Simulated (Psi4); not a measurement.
**C4H6 (1,2-butadiene): DSD-PBEP86/cc-pVDZ (density fitting for correlation)**

What is the energy change on altering one bond length of C4H6 (1,2-butadiene) at DSD-PBEP86/cc-pVDZ (density fitting for correlation)? 

The calculation is run with Psi4 1.11.

1 further run of the same task is left out (set aside as unsound or not needed).

## 1. The molecule

C4H6 has 10 atoms, charge 0, and is taken as a singlet. SMILES: `C=C=CC`. The shape is that of a PBE0-D4/def2-TZVP optimisation.

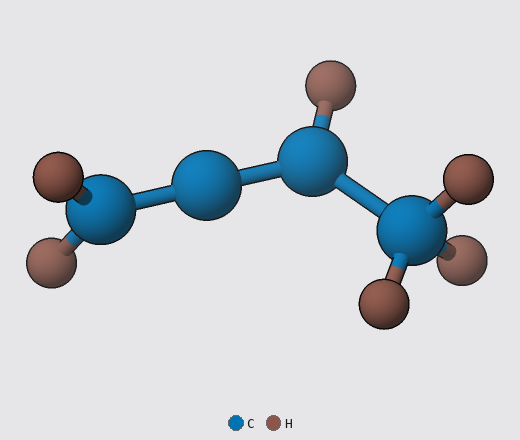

Viewed from a chosen angle; carbon blue, hydrogen brown.

## 2. The energy at DSD-PBEP86/cc-pVDZ (density fitting for correlation)

Contents of job.py:

```python
import psi4

psi4.set_memory('2200 MB')
psi4.set_num_threads(1)
psi4.set_output_file('psi4.out', False)

molecule = psi4.geometry("""
0 1
C     -1.94295971     3.09952879    -1.52629400
C     -0.40634781     1.23962254    -1.05630021
C      1.12557757    -0.62330726    -0.57755700
C      0.97147041    -2.29917308     1.69761657
H     -3.66334748     2.81399117    -2.60683939
H     -1.55333598     4.99945944    -0.85753882
H      2.63374909    -0.99764311    -1.92604666
H      0.71945653    -4.27306761     1.13731277
H     -0.60091401    -1.76158380     2.91452460
H      2.71670807    -2.19778928     2.80114103
units au
symmetry c1
no_reorient
no_com
""")

options = {'reference': 'rks', 'puream': True, 'e_convergence': 1e-09, 'd_convergence': 1e-08, 'scf_type': 'pk', 'dft_radial_points': 99, 'dft_spherical_points': 590, 'num_frozen_docc': 4}
psi4.set_options(options)

result = psi4.energy('dsd-pbep86/cc-pVDZ')
print(f'total energy {result:.8f} hartree = {result * 27.211386:.5f} eV')
for k, v in sorted(psi4.core.scalar_variables().items()):
    print(f'{k:45s} {v:18.10f}')
```

Started as:

```bash
$ python job.py
```

psi4.out:

```text
[...]
  Running in c1 symmetry.
[...]
  Nuclear repulsion =  102.773155513353743
[...]
  Multiplicity = 1
[...]
  Nalpha       = 15
  Nbeta        = 15
[...]
    Number of basis functions: 86
[...]
   @RKS iter   1:  -155.20558906182831   -6.59412e-01   5.19224e-03 ADIIS/DIIS
[...]
   @RKS iter  11:  -155.33412172362389    2.03499e-10   8.38538e-09 DIIS
[...]
    Orbital Energies [Eh]
    ---------------------
    Doubly Occupied:
       1A    -10.880393     2A    -10.872606     3A    -10.866206
       4A    -10.864292     5A     -0.994526     6A     -0.913337
       7A     -0.812396     8A     -0.638240     9A     -0.579035
      10A     -0.549415    11A     -0.521801    12A     -0.516166
      13A     -0.475404    14A     -0.338051    15A     -0.324748
[...]
  @RKS Final Energy:  -155.33412172362389
   => Energetics <=
    Nuclear Repulsion Energy =            102.7731555133537427
    One-Electron Energy =                -411.0435431586586219
    Two-Electron Energy =                 159.7501236942106857
    DFT Exchange-Correlation Energy =      -6.8138577725297118
    Empirical Dispersion Energy =           0.0000000000000000
    VV10 Nonlocal Energy =                  0.0000000000000000
    Total Energy =                       -155.3341217236238947
[...]
 Multipole Moments:
 ------------------------------------------------------------------------------------
     Multipole            Electronic (a.u.)      Nuclear  (a.u.)        Total (a.u.)
 ------------------------------------------------------------------------------------
 L = 1.  Multiply by 2.5417464519 to convert [e a0] to [Debye]
 Dipole X            :          1.3264485           -1.2612410            0.0652075
 Dipole Y            :         -7.2130913            7.0833927           -0.1296985
 Dipole Z            :          7.3959026           -7.3126543            0.0832483
 Magnitude           :                                                    0.1673440
[...]
```

Standard output:

```text
total energy -155.61923234 hartree = -4234.61500 eV
CURRENT ENERGY                                   -155.6192323364
CURRENT REFERENCE ENERGY                         -155.3341217236
DD SOLVATION ENERGY                                 0.0000000000
DFT FUNCTIONAL TOTAL ENERGY                      -155.3341217236
DFT TOTAL ENERGY                                 -155.6192323364
DFT VV10 ENERGY                                     0.0000000000
DFT XC ENERGY                                      -6.8138577725
DOUBLE-HYBRID CORRECTION ENERGY                    -0.2851106127
DSD-PBEP86 DOUBLE-HYBRID CORRECTION ENERGY         -0.2851106127
DSD-PBEP86 TOTAL ENERGY                          -155.6192323364
GRID ELECTRONS ALPHA                               15.0000004602
GRID ELECTRONS BETA                                15.0000004602
GRID ELECTRONS TOTAL                               30.0000009205
NUCLEAR REPULSION ENERGY                          102.7731555134
ONE-ELECTRON ENERGY                              -411.0435431587
PCM POLARIZATION ENERGY                             0.0000000000
PE ENERGY                                           0.0000000000
SCF ITERATION ENERGY                             -155.3341217236
SCF ITERATIONS                                     11.0000000000
SCF TOTAL ENERGY                                 -155.3341217236
TWO-ELECTRON ENERGY                               159.7501236942
XC GRID RADIAL POINTS                              99.0000000000
XC GRID SPHERICAL POINTS                          590.0000000000
XC GRID TOTAL POINTS                           551778.0000000000
```

It took 21 s on 1 thread of AMD EPYC 7B13 (Zen 3), shared host; peak memory 0.96 GiB.

## 3. The distorted shape, same level

Contents of c4h6.xyz:

```xyz
10
C4H6
C     -1.131253     1.137532    -0.984614
C     -0.318113     0.153312    -0.735904
C      0.492547    -0.832508    -0.482564
C      0.410997    -1.719338     0.721406
H     -2.041643     0.986432    -1.556414
H     -0.821990     2.645600    -0.453790
H      1.290637    -1.030598    -1.196154
H      0.277637    -2.763878     0.424906
H     -0.421073    -1.434858     1.365366
H      1.334537    -1.665688     1.305366
```

Contents of run_ase.py:

```python
import numpy as np
from ase.calculators.psi4 import Psi4
from ase.io import read

atoms = read('c4h6.xyz')
calc = Psi4(atoms=atoms, method='dsd-pbep86', basis='cc-pVDZ', memory='2200MB', num_threads=1, charge=0, multiplicity=1, label='calc')
calc.psi4.set_options({'puream': True, 'e_convergence': 1e-09, 'd_convergence': 1e-08, 'scf_type': 'pk', 'dft_radial_points': 99, 'dft_spherical_points': 590, 'num_frozen_docc': 4})
atoms.calc = calc

print(f'energy: {atoms.get_potential_energy():.6f} eV')
```

Started as:

```bash
$ python run_ase.py
```

calc.dat:

```text
[...]
  Running in c1 symmetry.
[...]
  Nuclear repulsion =  101.251029447225150
[...]
  Multiplicity = 1
[...]
  Nalpha       = 15
  Nbeta        = 15
[...]
    Number of basis functions: 86
[...]
   @RKS iter   1:  -155.08828684422147   -7.47702e-01   5.53125e-03 ADIIS/DIIS
[...]
   @RKS iter  12:  -155.25099103451066   -3.63798e-12   4.50635e-09 DIIS
[...]
    Orbital Energies [Eh]
    ---------------------
    Doubly Occupied:
       1A    -10.907841     2A    -10.884457     3A    -10.882550
       4A    -10.869013     5A     -0.998609     6A     -0.909679
       7A     -0.811202     8A     -0.633772     9A     -0.579773
      10A     -0.529494    11A     -0.525306    12A     -0.481136
      13A     -0.454992    14A     -0.342258    15A     -0.319430
[...]
  @RKS Final Energy:  -155.25099103451066
   => Energetics <=
    Nuclear Repulsion Energy =            101.2510294472251502
    One-Electron Energy =                -407.8951696387089214
    Two-Electron Energy =                 158.1668128380091787
    DFT Exchange-Correlation Energy =      -6.7736636810360737
    Empirical Dispersion Energy =           0.0000000000000000
    VV10 Nonlocal Energy =                  0.0000000000000000
    Total Energy =                       -155.2509910345106618
[...]
 Multipole Moments:
 ------------------------------------------------------------------------------------
     Multipole            Electronic (a.u.)      Nuclear  (a.u.)        Total (a.u.)
 ------------------------------------------------------------------------------------
 L = 1.  Multiply by 2.5417464519 to convert [e a0] to [Debye]
 Dipole X            :         -0.2490136            0.3637036            0.1146900
 Dipole Y            :          0.7709967           -1.1418758           -0.3708791
 Dipole Z            :         -1.6830004            1.7582423            0.0752419
 Magnitude           :                                                    0.3954320
[...]
```

On the terminal:

```text
energy: -4232.540236 eV
```

Run time: 23 s. Hardware: 1 thread of AMD EPYC 7B13 (Zen 3), shared host; peak memory 0.96 GiB.

## 4. What came out

At DSD-PBEP86/cc-pVDZ (density fitting for correlation), 4 core orbitals frozen:

| quantity | value |
| --- | --- |
| first shape: total energy | -155.61923 Eh |
| first shape: HOMO energy (SCF part's orbitals) | -8.84 eV |
| first shape: LUMO energy (SCF part's orbitals) | 3.00 eV |
| first shape: HOMO–LUMO gap (SCF part's orbitals) | 11.84 eV |
| distorted shape: total energy | -155.54299 Eh |
| distorted shape: HOMO energy (SCF part's orbitals) | -8.69 eV |
| distorted shape: LUMO energy (SCF part's orbitals) | 1.32 eV |
| distorted shape: HOMO–LUMO gap (SCF part's orbitals) | 10.01 eV |
| energy change with the C1–H6 bond stretched from 1.086 to 1.628 Å | 2.075 eV |

**Reading.** With the C1–H6 bond stretched from 1.086 to 1.628 Å the energy rises by 2.07 eV (48 kcal/mol). The first shape isn't relaxed at this level, so the change isn't measured from a minimum.
